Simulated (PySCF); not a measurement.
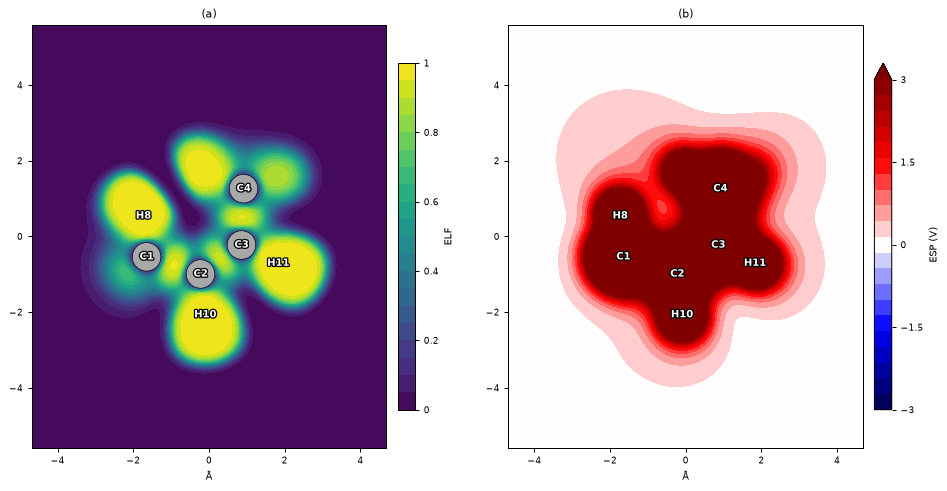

C5H12Si (SMILES C/C=C\C[SiH2]C). (a) electron localisation function; (b) molecular electrostatic potential on the plane of atoms C2, C3 and H11. Grey discs cover the atomic cores in the ELF map.

Geometry: GFN2-xTB.

These are results of PBE0/pcSseg-1, SCF density, gas phase, non-relativistic (PySCF 2.14.0), not measurements.

Input

```
{"job": {"kind": "nmr", "xc": "PBE0", "basis": "pcSseg-1"}, "charge": 0, "multiplicity": 1}
C     -1.870049    -1.079512    -0.564939
C     -1.834430     0.099082     0.353749
C     -0.980264     1.112692     0.322121
C      0.158084     1.307194    -0.619153
Si     1.812403     0.739163     0.159251
C      1.734580    -1.119622     0.529270
H     -2.835981    -1.132842    -1.068682
H     -1.087703    -1.036044    -1.316312
H     -1.747808    -2.000366     0.006268
H     -2.608743     0.095355     1.111500
H     -1.076954     1.889946     1.070175
H     -0.009654     0.768651    -1.551094
H      0.234175     2.365736    -0.869972
H      2.894350     1.022591    -0.794754
H      2.052147     1.491286     1.397726
H      2.632545    -1.454095     1.039933
H      1.639237    -1.705970    -0.380672
H      0.885305    -1.356928     1.163928
```

Run with:

```sh
OMP_NUM_THREADS=1 python probes_run.py task.json out
```

What do the fields say about this system?

- The plane passes through C and H nuclei.
- C–C (1.33 Å): the ELF peaks at about 0.90 between the atoms (a multiple bond).
- C–H (1.08 Å): the ELF climbs to about 1 towards the hydrogen, as it does in any bond to H; a covalent bond by its length.
- C–C (1.49 Å): the ELF peaks at about 0.95 between the atoms, as expected for localised, covalent bonding.
- The potential has no marked negative region in this plane.

Timing: the PBE0/pcSseg-1 NMR shielding run behind this (18 atoms in its input) took 29 s (wall time) on one thread of Arm Neoverse V1, with a peak memory of 0.76 GiB. The host was shared with other jobs.
